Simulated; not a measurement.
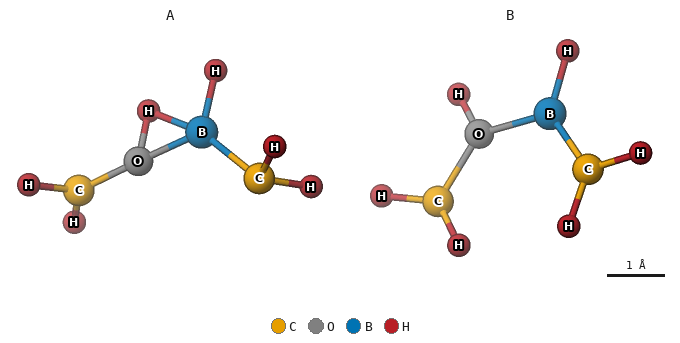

Two geometries of C$_{2}$H$_{6}$BO (charge +1), drawn at one scale. One is the start of a relaxation, the other its converged end. A ball-and-stick model, seen at a tilt.

These are results of UKS PBE0-D4/def2-SVP, not measurements. (collinear spin; force threshold 0.02 eV/Å; at most 50 steps)

Which geometry has the lower energy?

Answer. Structure B is the relaxed one. The run was meant to prepare an end point of a later path (hydrogen shift) calculation, from a guessed geometry; whether the relaxed structure still is that end point isn't judged here. An H atom moves most after the best rigid fit: 1.93 Å. Largest moves by element: H 1.93 Å, O 0.59 Å, C 0.40 Å, B 0.36 Å. Among the contacts that change: B–H 1.266 → 2.082 Å, B–O 1.292 → 1.478 Å, C–O 1.225 → 1.406 Å, B–C 1.578 → 1.501 Å. Bond angles that change, for instance: B–O–H 65.9° → 114.5°, C–O–B 178.4° → 131.8°, B–C–H 109.4° → 127.0°. The energy falls by 100.2 kcal/mol in 33 accepted moves (35 points after the start). The largest force component goes from 10 to 0.019 eV/Å. The line search rejected the trial steps at points 21, 29 of the run, counted from 0. The forces were under the threshold at step 19 (counted from 0), but the run went on from there.

The PBE0-D4/def2-SVP relaxation behind this (10 atoms in its input) took 1.7 min (wall time) on 2 threads of Arm Neoverse V1, with a peak memory of 0.23 GiB. Launch command: `dft run input.yaml --threads 2 --pin off --max-ram 3072MiB --backend cpu --events-out ev --progress --plain --runs-dir out`. The host was shared, and the program was a development build.
